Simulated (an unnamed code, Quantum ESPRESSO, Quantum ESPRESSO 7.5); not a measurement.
# The work function of Be(0001), 4 layers, one monolayer of B on fcc sites, level by level

Wanted: work functions and the surface dipole of Be(0001), 4 layers, one monolayer of B on fcc sites at several levels, with their cost.

Program: Quantum ESPRESSO 7.5. Level of theory: plane-wave DFT, PBE, GBRV ultrasoft pseudopotentials (geometry and cross-check by the unnamed code with PAW datasets; geometry under PBE). Results are calculated unless marked as measured.

## 1. The structure

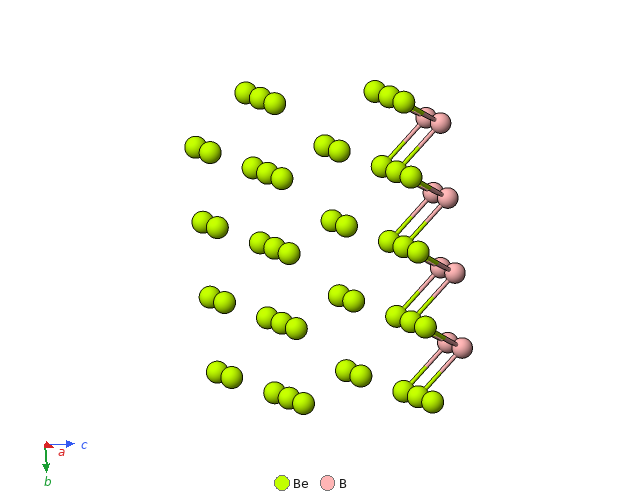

The starting structure, seen from the side, with the c axis across the page (beryllium green, boron pink). 2×4×1 cells are drawn. Bonds to atoms that aren't drawn are left out. Some periodic images of atoms are drawn too.

The cell holds 5 atoms: 4 Be and 1 B. Cell: a = 2.290 Å, b = 2.290 Å, c = 24.383 Å, α = 90.0°, β = 90.0°, γ = 60.0°. It derives from Be. Vacuum lies along c.

## 2. Relaxation with the unnamed code

A relaxation in the unnamed code fixes the structure of this slab for the runs on it.

input.yaml reads:

```yaml
crystal:
  lattice:
    - [2.29, 0.0, 0.0]
    - [1.145, 1.9831981747, 0.0]
    - [0.0, 0.0, 24.382645]
  atoms:
    - { symbol: Be, position: [0.6666666667, 0.6666666667, 0.3404060552] }
    - { symbol: Be, position: [0.0, 0.0, 0.4139917962] }
    - { symbol: Be, position: [0.6666666667, 0.6666666667, 0.4875775372] }
    - { symbol: Be, position: [0.0, 0.0, 0.5611632782] }
    - { symbol: B, position: [0.3333333333, 0.3333333333, 0.6112587816] }
kpoints:
  mp_grid: { grid: [12, 12, 1] }
hamiltonian:
  xc: pbe
scf:
  occupations: { method: fermi_dirac, width: 0.1 }
  convergence: { dr2_threshold: 1.0e-08 }
efield:
  axis: 3
  dipole_correction: true
  ramp_position: 0.97
  ramp_width: 0.04
relax:
  f_tol: 0.01
  constraints: [{ sites: [0, 1] }]
output:
  write_potential: true
  write_density: true
  volumetric_format: npy
```

Started as:

```
> dft run input.yaml --threads 2 --pin off --max-ram 4096MiB --backend cpu --events-out ev --progress --plain --runs-dir out
```

Numbers of over 12 decimals in the logs are rounded to 6 here.

The program printed:

```text
Engine: dft, aarch64-unknown-linux-gnu
Pseudopotentials: kind: paw
Pseudopotential: Be, paw, valence charge 2, recommended cutoff 420 eV (normal), Be.paw
Pseudopotential: B, paw, valence charge 3, recommended cutoff 420 eV (normal), B.paw
Functional definition: PBE
  parameter kappa = 0.804
  parameter beta = 0.066725
  exchange = pbe_x(kappa = kappa, mu = beta*pi^2/3)
  correlation = pbe_c(beta = beta)
Crystal: 5 atoms, lattice volume = 110.734 Å³
Basis set: ecut = 420 eV, 2145 PW (Γ), exchange–correlation on 32×32×360 points (8 copies of the dense FFT grid, shifted against one another)
Bands: 11, of which v1, the nominal top of the filled ones, is band 6 counted from 1 (5 counted from 0)
Symmetry: 6 space group operations
Space group: P3m1 (ITA 156), of the structure as read, at distance tolerance 4.8e-5 Å
k-points: 19 of 144 (time reversal used)
Non-local potential: Be, projectors of the file, l = 0: 2, l = 1: 2, l = 2: 1
Non-local potential: B, projectors of the file, l = 0: 2, l = 1: 2, l = 2: 1
PAW form: soft (Blöchl's): semilocal exchange-correlation on the pseudo side does not see the compensation charge
PAW one-centre angular grid: Be, 110 points (default); XC on 64 Gauss nodes
PAW one-centre angular grid: B, 110 points (default); XC on 64 Gauss nodes
Initial density: superposition of atomic densities (neutral atoms: chi_scale 0, normalization atom), corrected by the library's trained network
Initial wavefunctions: pseudopotential atomic-orbital guess
Functional: x = pbe(κ = 0.804, μ = 0.219515), c = pbe(β = 0.066725)
SCF iter   1: F=—  HF=-523.866559 eV  |F-HF|=—  |Δ(HF+E_count)|=         —  Δρ=4.73e-3  dr2=5.32e-1  ethr=1.77e-3  p=0.033 e·Å  D=5.36e-2 V/Å  ΔV_dip=-1.31 eV  dr2_dipole=2.78e-1  V_vac-E_F(+/−)=4.51/5.82 eV  ⟨swp⟩=10.8  Hψ=2378  notcnv=0
efield: sawtooth ramp at fractional position 0.9700 (set: `efield.ramp_position`, or a place that a band, a saddle search or an elastic batch's reference lends), width 0.0400; the density the first Hamiltonian is built on has a dipole p = 0.033 e·Å; the dipole correction subtracts the counter field D = 5.36e-2 V/Å, which shifts the + side's vacuum level by -1.31 eV against the − side's; the planar-averaged density in the ramp window peaks in size at 3.8e-6 e/Å³
preconditioner: auto → LDOS  [metal: Δε(μ)=0.140 eV  Ē_g=8.914 eV  σ=0.100 eV  W_gap=0.32  n_scr=14 (ndim 8)  ℏωp=11.7 eV  f_vac=0.553  D(μ)=1.69/eV (n_scr^D=12)  β→1.0]
SCF iter   2: F=—  HF=-523.849794 eV  |F-HF|=—  |Δ(HF+E_count)|=   1.68e-2  Δρ=1.75e-3  dr2=2.58e-2  ethr=1.77e-3  p=0.005 e·Å  D=8.00e-3 V/Å  ΔV_dip=-0.19 eV  dr2_dipole=8.83e-3  V_vac-E_F(+/−)=5.02/5.21 eV  ⟨swp⟩=1.6  Hψ=396  notcnv=0  defer=6
SCF iter   3: F=—  HF=-523.849098 eV  |F-HF|=—  |Δ(HF+E_count)|=   6.95e-4  Δρ=8.70e-4  dr2=1.62e-3  ethr=2.35e-4  p=0.006 e·Å  D=9.14e-3 V/Å  ΔV_dip=-0.22 eV  dr2_dipole=5.49e-5  V_vac-E_F(+/−)=4.98/5.20 eV  ⟨swp⟩=1.6  Hψ=235  notcnv=0  defer=6
SCF iter   4: F=—  HF=-523.848798 eV  |F-HF|=—  |Δ(HF+E_count)|=   3.01e-4  Δρ=1.64e-4  dr2=5.32e-4  ethr=1.47e-5  p=0.005 e·Å  D=8.14e-3 V/Å  ΔV_dip=-0.20 eV  dr2_dipole=2.38e-4  V_vac-E_F(+/−)=5.01/5.21 eV  ⟨swp⟩=2.3  Hψ=319  notcnv=0  defer=6
SCF iter   5: F=—  HF=-523.848785 eV  |F-HF|=—  |Δ(HF+E_count)|=   1.25e-5  Δρ=5.41e-5  dr2=4.92e-5  ethr=4.83e-6  p=0.005 e·Å  D=7.43e-3 V/Å  ΔV_dip=-0.18 eV  dr2_dipole=1.36e-5  V_vac-E_F(+/−)=5.02/5.20 eV  ⟨swp⟩=1.1  Hψ=204  notcnv=0  defer=6
SCF iter   6: F=—  HF=-523.848799 eV  |F-HF|=—  |Δ(HF+E_count)|=   1.44e-5  Δρ=1.48e-5  dr2=1.21e-6  ethr=4.48e-7  p=0.005 e·Å  D=7.38e-3 V/Å  ΔV_dip=-0.18 eV  dr2_dipole=3.50e-7  V_vac-E_F(+/−)=5.02/5.20 eV  ⟨swp⟩=1.4  Hψ=242  notcnv=0  defer=6
SCF iter   7: F=—  HF=-523.848799 eV  |F-HF|=—  |Δ(HF+E_count)|=   5.48e-7  Δρ=6.13e-6  dr2=1.51e-7  ethr=1.10e-8  p=0.004 e·Å  D=7.32e-3 V/Å  ΔV_dip=-0.18 eV  dr2_dipole=3.11e-10  V_vac-E_F(+/−)=5.02/5.20 eV  ⟨swp⟩=2.4  Hψ=334  notcnv=0  defer=6
SCF iter   8: F=—  HF=-523.848799 eV  |F-HF|=—  |Δ(HF+E_count)|=   4.44e-8  Δρ=2.08e-6  dr2=2.32e-8  ethr=1.37e-9  p=0.004 e·Å  D=7.35e-3 V/Å  ΔV_dip=-0.18 eV  dr2_dipole=6.27e-9  V_vac-E_F(+/−)=5.02/5.20 eV  ⟨swp⟩=2.6  Hψ=319  notcnv=0  defer=6
SCF iter   9: F=-523.848799 eV  HF=-523.848799 eV  |F-HF|=3.19e-9  |Δ(HF+E_count)|=   1.11e-8  Δρ=6.98e-7  dr2=1.91e-9  ethr=9.09e-11  p=0.004 e·Å  D=7.34e-3 V/Å  ΔV_dip=-0.18 eV  dr2_dipole=3.69e-10  V_vac-E_F(+/−)=5.02/5.20 eV  ⟨swp⟩=9.8  Hψ=1221  notcnv=0
SCF 1 converged in 9 iterations: F = -523.848799 eV  dr2 = 1.91e-9
  greatest PAW one-centre occupation: 0.518 electrons in one spin orbital (limit 2), on the B atom at site 4 (counted from 0), in its partial waves of l = 0
relax step   1: F+E_penalty+E_count = -523.84879897 eV  Δ(F+E_penalty+E_count) = +0.000e0 eV  max|allowed force component| = 3.362e0 eV/Å  Δτ_max = 0.0000 Å  (9 SCF iters, accepted)
Initial density: handed on by an earlier stage of this run
Initial wavefunctions: those handed on with the density
SCF iter   1: F=—  HF=-524.255699 eV  |F-HF|=—  |Δ(HF+E_count)|=         —  Δρ=9.63e-3  dr2=4.59e-1  ethr=3.10e-3  p=0.004 e·Å  D=7.34e-3 V/Å  ΔV_dip=-0.18 eV  dr2_dipole=3.59e-2  V_vac-E_F(+/−)=5.04/5.22 eV  ⟨swp⟩=5.3  Hψ=1322  notcnv=0  defer=1
efield: sawtooth ramp at fractional position 0.9700 (set: `efield.ramp_position`, or a place that a band, a saddle search or an elastic batch's reference lends), width 0.0400; the density the first Hamiltonian is built on has a dipole p = 0.004 e·Å; the dipole correction subtracts the counter field D = 7.34e-3 V/Å, which shifts the + side's vacuum level by -0.18 eV against the − side's; the planar-averaged density in the ramp window peaks in size at 7.5e-8 e/Å³
preconditioner: auto → LDOS  [insulator: Δε(μ)=0.223 eV  Ē_g=8.816 eV  σ=0.100 eV  W_gap=0.50  n_scr=14 (ndim 8)  ℏωp=11.7 eV  f_vac=0.539  D(μ)=1.31/eV (n_scr^D=10)  ε∞_Penn≈2.8  β→1.0]
SCF iter   2: F=—  HF=-524.194419 eV  |F-HF|=—  |Δ(HF+E_count)|=   6.13e-2  Δρ=3.38e-3  dr2=8.31e-2  ethr=3.10e-3  p=0.003 e·Å  D=4.80e-3 V/Å  ΔV_dip=-0.12 eV  dr2_dipole=2.40e-2  V_vac-E_F(+/−)=5.06/5.17 eV  ⟨swp⟩=2.0  Hψ=425  notcnv=0  defer=7
SCF iter   3: F=—  HF=-524.195074 eV  |F-HF|=—  |Δ(HF+E_count)|=   6.55e-4  Δρ=1.80e-3  dr2=1.35e-2  ethr=7.55e-4  p=0.001 e·Å  D=1.91e-3 V/Å  ΔV_dip=-0.05 eV  dr2_dipole=1.05e-3  V_vac-E_F(+/−)=5.11/5.16 eV  ⟨swp⟩=2.8  Hψ=354  notcnv=0  defer=7
[...]
SCF iter   4: F=—  HF=-524.371749 eV  |F-HF|=—  |Δ(HF+E_count)|=   5.56e-4  Δρ=1.68e-4  dr2=8.10e-5  ethr=2.76e-5  p=-0.001 e·Å  D=-1.24e-3 V/Å  ΔV_dip=0.03 eV  dr2_dipole=5.66e-6  V_vac-E_F(+/−)=5.17/5.14 eV  ⟨swp⟩=2.5  Hψ=356  notcnv=0  defer=4
SCF iter   5: F=—  HF=-524.371816 eV  |F-HF|=—  |Δ(HF+E_count)|=   6.72e-5  Δρ=5.90e-5  dr2=7.45e-6  ethr=7.36e-7  p=-0.001 e·Å  D=-1.10e-3 V/Å  ΔV_dip=0.03 eV  dr2_dipole=7.88e-7  V_vac-E_F(+/−)=5.16/5.14 eV  ⟨swp⟩=2.5  Hψ=333  notcnv=0  defer=4
SCF iter   6: F=—  HF=-524.371820 eV  |F-HF|=—  |Δ(HF+E_count)|=   3.29e-6  Δρ=1.32e-5  dr2=2.28e-7  ethr=6.77e-8  p=-0.001 e·Å  D=-1.04e-3 V/Å  ΔV_dip=0.03 eV  dr2_dipole=3.46e-9  V_vac-E_F(+/−)=5.16/5.14 eV  ⟨swp⟩=2.5  Hψ=311  notcnv=0  defer=6
SCF iter   7: F=—  HF=-524.371820 eV  |F-HF|=—  |Δ(HF+E_count)|=   2.63e-7  Δρ=3.90e-6  dr2=1.62e-8  ethr=2.08e-9  p=-0.001 e·Å  D=-9.78e-4 V/Å  ΔV_dip=0.02 eV  dr2_dipole=4.40e-10  V_vac-E_F(+/−)=5.16/5.14 eV  ⟨swp⟩=2.4  Hψ=327  notcnv=0  defer=6
SCF iter   8: F=-524.371820 eV  HF=-524.371820 eV  |F-HF|=3.49e-9  |Δ(HF+E_count)|=   1.07e-7  Δρ=6.25e-7  dr2=2.10e-9  ethr=9.09e-11  p=-0.001 e·Å  D=-9.65e-4 V/Å  ΔV_dip=0.02 eV  dr2_dipole=3.40e-10  V_vac-E_F(+/−)=5.16/5.14 eV  ⟨swp⟩=9.8  Hψ=1207  notcnv=0
SCF 3 converged in 8 iterations: F = -524.371820 eV  dr2 = 2.10e-9
  greatest PAW one-centre occupation: 0.496 electrons in one spin orbital (limit 2), on the B atom at site 4 (counted from 0), in its partial waves of l = 0
relax step   3: F+E_penalty+E_count = -524.37182007 eV  Δ(F+E_penalty+E_count) = -1.799e-1 eV  max|allowed force component| = 3.198e-1 eV/Å  Δτ_max = 0.2000 Å  (8 SCF iters, accepted)
[...]
relax step   4: F+E_penalty+E_count = -524.38206116 eV  Δ(F+E_penalty+E_count) = -1.024e-2 eV  max|allowed force component| = 4.367e-2 eV/Å  Δτ_max = 0.0431 Å  (7 SCF iters, accepted)
[...]
relax step   5: F+E_penalty+E_count = -524.38188188 eV  Δ(F+E_penalty+E_count) = +1.793e-4 eV  max|allowed force component| = 2.563e-2 eV/Å  Δτ_max = 0.0293 Å  (6 SCF iters, rejected (line search))
SCF iter   1: F=—  HF=-524.383124 eV  |F-HF|=—  |Δ(HF+E_count)|=         —  Δρ=8.07e-4  dr2=7.44e-3  ethr=1.00e-3  p=-0.001 e·Å  D=-1.75e-3 V/Å  ΔV_dip=0.04 eV  dr2_dipole=1.75e-3  V_vac-E_F(+/−)=5.18/5.14 eV  ⟨swp⟩=2.7  Hψ=741  notcnv=0  defer=7
efield: sawtooth ramp at fractional position 0.9700 (set: `efield.ramp_position`, or a place that a band, a saddle search or an elastic batch's reference lends), width 0.0400; the density the first Hamiltonian is built on has a dipole p = -0.001 e·Å; the dipole correction subtracts the counter field D = -1.75e-3 V/Å, which shifts the + side's vacuum level by +0.04 eV against the − side's; the planar-averaged density in the ramp window peaks in size at 1.6e-7 e/Å³
preconditioner: auto → LDOS  [metal: Δε(μ)=0.057 eV  Ē_g=8.759 eV  σ=0.100 eV  W_gap=0.14  n_scr=14 (ndim 8)  ℏωp=11.7 eV  f_vac=0.533  D(μ)=1.13/eV (n_scr^D=10)  β→1.0]
SCF iter   2: F=—  HF=-524.382272 eV  |F-HF|=—  |Δ(HF+E_count)|=   8.52e-4  Δρ=2.85e-4  dr2=3.02e-4  ethr=6.76e-5  p=-0.001 e·Å  D=-1.49e-3 V/Å  ΔV_dip=0.04 eV  dr2_dipole=1.88e-6  V_vac-E_F(+/−)=5.18/5.14 eV  ⟨swp⟩=2.1  Hψ=454  notcnv=0  defer=7
SCF iter   3: F=—  HF=-524.382236 eV  |F-HF|=—  |Δ(HF+E_count)|=   3.65e-5  Δρ=1.37e-4  dr2=8.50e-5  ethr=2.75e-6  p=-0.001 e·Å  D=-1.76e-3 V/Å  ΔV_dip=0.04 eV  dr2_dipole=3.23e-6  V_vac-E_F(+/−)=5.18/5.13 eV  ⟨swp⟩=2.3  Hψ=321  notcnv=0  defer=7
SCF iter   4: F=—  HF=-524.382303 eV  |F-HF|=—  |Δ(HF+E_count)|=   6.77e-5  Δρ=4.14e-5  dr2=1.30e-5  ethr=7.72e-7  p=-0.001 e·Å  D=-1.78e-3 V/Å  ΔV_dip=0.04 eV  dr2_dipole=1.76e-6  V_vac-E_F(+/−)=5.18/5.14 eV  ⟨swp⟩=1.9  Hψ=267  notcnv=0  defer=7
SCF iter   5: F=—  HF=-524.382303 eV  |F-HF|=—  |Δ(HF+E_count)|=   7.20e-7  Δρ=1.00e-5  dr2=7.97e-7  ethr=1.18e-7  p=-0.001 e·Å  D=-1.84e-3 V/Å  ΔV_dip=0.04 eV  dr2_dipole=2.05e-7  V_vac-E_F(+/−)=5.18/5.14 eV  ⟨swp⟩=1.6  Hψ=249  notcnv=0  defer=7
SCF iter   6: F=—  HF=-524.382305 eV  |F-HF|=—  |Δ(HF+E_count)|=   2.03e-6  Δρ=1.84e-6  dr2=1.94e-8  ethr=7.24e-9  p=-0.001 e·Å  D=-1.83e-3 V/Å  ΔV_dip=0.04 eV  dr2_dipole=4.01e-9  V_vac-E_F(+/−)=5.18/5.14 eV  ⟨swp⟩=2.3  Hψ=299  notcnv=0  defer=7
SCF iter   7: F=-524.382305 eV  HF=-524.382305 eV  |F-HF|=1.63e-9  |Δ(HF+E_count)|=   1.62e-8  Δρ=4.17e-7  dr2=5.35e-10  ethr=9.09e-11  p=-0.001 e·Å  D=-1.83e-3 V/Å  ΔV_dip=0.04 eV  dr2_dipole=2.28e-11  V_vac-E_F(+/−)=5.18/5.14 eV  ⟨swp⟩=9.8  Hψ=1223  notcnv=0
SCF 6 converged in 7 iterations: F = -524.382305 eV  dr2 = 5.35e-10
relax step   6: F+E_penalty+E_count = -524.38230461 eV  Δ(F+E_penalty+E_count) = -2.434e-4 eV  max|allowed force component| = 1.561e-3 eV/Å  Δτ_max = 0.0103 Å  (7 SCF iters, accepted)
NSCF: frozen V_eff on 19 k-points
the band table was solved once a step of the walk had ended and its energy, with any forces and stress, was formed, with the checks that follow a solve (2203 applications of the Hamiltonian). They found nothing against the state; the energy, forces and stress were not computed again (output.eigenvalues in the input reference)
SCF converged after 7 iterations
Free energy (F): -524.382305 eV
Harris-Foulkes:  -524.382305 eV  (|F-HF|=1.63e-9)
Internal energy: -524.343586 eV  (E = F + TS)
E sigma→0 (E₀):  -524.362945 eV
Entropy (-TS):   -0.038718 eV (-7.744 meV/atom)
Fermi energy:    -0.369360 eV
Dipole field:    D = -0.001836 V/Å  (p = -0.001123 e·Å, saw-weighted, corrected)
Work function:   Φ+ = 5.1803 eV   Φ− = 5.1356 eV
Levels:          The Fermi level and band energies are counted from a zero that moves with the ramp; work functions are not
--- Per-component energies (eV) ---
  E_band       = -54.881352
  E_kinetic    = 120.563763
  E_local      = -3844.553147  (includes V_loc(G=0)·N_el)
  E_nonlocal   = 29.917971
  E_hartree    = 1881.444588
  E_xc         = -106.956184
  E_vxc        = -115.740284  (∫ρ·V_xc dr)
  E_paw        = -316.409997  (= ΣΔE_a)
  E_vpaw       = -7.962957  (= ΣTr[D̂ρ^β])
  E_aug_tail   = -0.000005  (compensation charges beyond the density's cutoff)
  E_efield     = 0.000001  (sawtooth field / dipole correction)
  E_vefield    = 0.004836  (∫n·V_field dr)
  E_ewald      = 1711.649423
  E_smearing   = -0.038718  (= −TS)
  E_closure    = -0.000000  (closes the sum)
  Σ components = -524.382305   (vs F -524.382305, Δ=0.00e0)
--- Forces (eV/Å), atoms counted from 1 ---
  atom   1  Be    -0.00000000    -0.00000000    -0.05165422
  atom   2  Be    -0.00000000     0.00000000     0.05022273
  atom   3  Be    -0.00000000    -0.00000000    -0.00008730
  atom   4  Be     0.00000000    -0.00000000     0.00156104
  atom   5  B      0.00000000     0.00000000    -0.00003765
  max |Σ_I F_I| component: 4.60e-6 eV/Å
--- Band table (eV; the first three rows and the last of 19) ---
  k-point 0: bands = [... 2 lower, -8.9923, -6.9462, -4.5712, -2.9305, 2.6081, 4.1271, 4.5699, 5.4214, ... 1 higher]
  k-point 1: bands = [... 2 lower, -8.7900, -6.7400, -4.3531, -2.6972, 2.7327, 4.3632, 4.8179, 5.6722, ... 1 higher]
  k-point 2: bands = [... 2 lower, -8.1856, -6.1283, -3.7117, -2.0034, 3.0540, 5.0217, 5.5577, 6.4093, ... 1 higher]
  k-point 18: bands = [... 2 lower, -2.8638, -1.4255, -1.0291, -0.9208, 0.3067, 0.6579, 1.1811, 2.2774, ... 1 higher]
--- Relaxed structure (6 steps of the walk, 5 accepted, 0 SCFs on fresh bases) ---
  F+E_penalty+E_count = -524.38230461 eV   max|allowed force component| = 1.561e-3 eV/Å
  atoms:
    - { symbol: Be, position: [0.666667, 0.666667, 0.3404060552] }
    - { symbol: Be, position: [-1.850371707762447e-17, -1.850371707762447e-17, 0.4139917962] }
    - { symbol: Be, position: [0.666667, 0.666667, 0.487114] }
    - { symbol: Be, position: [-1.5103437120194923e-17, -1.8503717077624468e-17, 0.563654] }
    - { symbol: B, position: [0.333333, 0.333333, 0.629224] }
```

Run time: 7.2 s. Hardware: 2 threads of Arm Neoverse V2, shared host; peak memory 0.32 GiB; 13 s of CPU time.

Relaxation path:

```tsv
step	energy less that of the first step (eV)	largest force component (eV/Å)
1	0.0000	3.3615
2	-0.3432	1.7794
3	-0.5230	0.3198
4	-0.5333	0.0437
5	-0.5331	0.0256
6	-0.5335	0.0016
```

Relaxation step 5 was tried and not accepted.

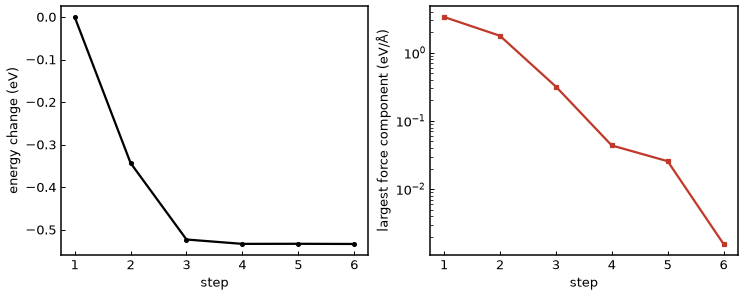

Energy and largest force along the relaxation.

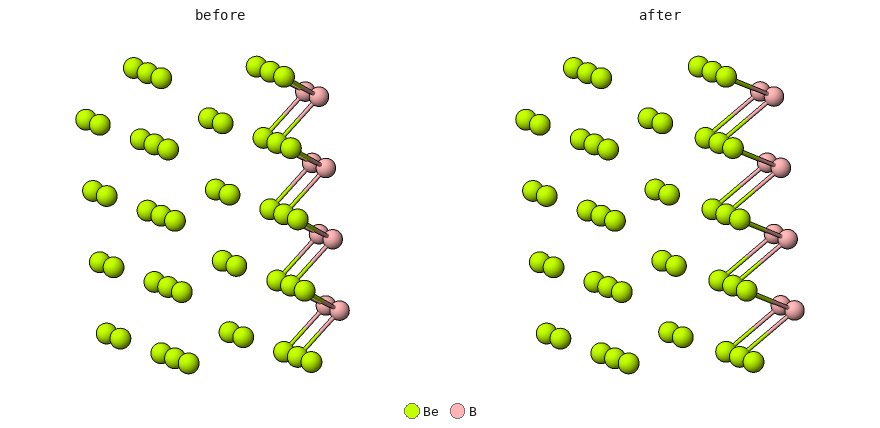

Before and after, at one scale. Bonds to atoms that aren't drawn are left out.

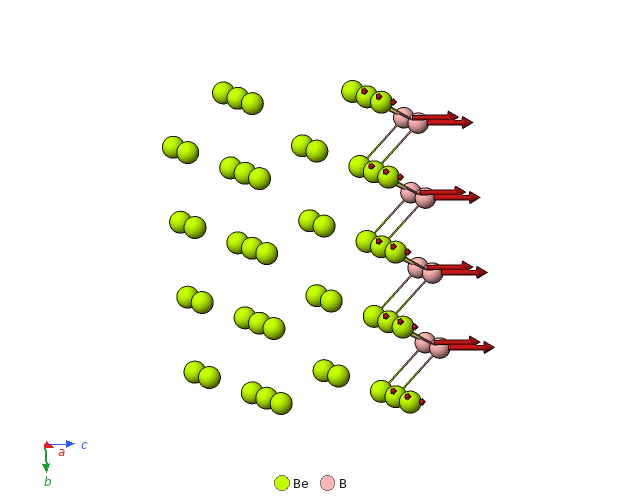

Displacements in the relaxation, exaggerated; the longest in the cell stands for 0.44 Å. Bonds to atoms that aren't drawn are left out. 2×4×1 cells are drawn. Some periodic images of atoms are drawn too.

The atoms that moved most (Å):

```tsv
atom	dx	dy	dz	length
B5	0.000	0.000	0.438	0.438
Be4	0.000	0.000	0.061	0.061
Be3	0.000	0.000	-0.011	0.011
```

The relaxation lowers the energy by 107 meV an atom. Held were the atoms numbered 1 and 2; the forces quoted are those on the free ones.

Numbers from this step:

* free energy: -524.3823 eV
* energy at zero smearing: -524.3629 eV
* smearing term TS: 0.03872 eV
* Fermi energy: -0.3694 eV
* symmetry operations: 6
* work function of the upper face: 5.180 eV
* work function of the lower face: 5.136 eV
* dipole along the normal: -0.001123 e·Å

(Continued in part 2 of 6.)

[Logs are printed without paths, hosts, clocks, repeated set-up lines and the standing remarks that a program may print on its own settings, such as how far it seeks lower states.]

[Hosts, paths, dates, database ids (printed as entryN), source tags and the programs' standing remarks are cut or masked in the printed files.]

[Maps of the electrostatic potential energy from the unnamed code leave out the sawtooth potential of an applied field or a dipole correction, so their vacuum need not be flat; planar profiles and work functions include it.]
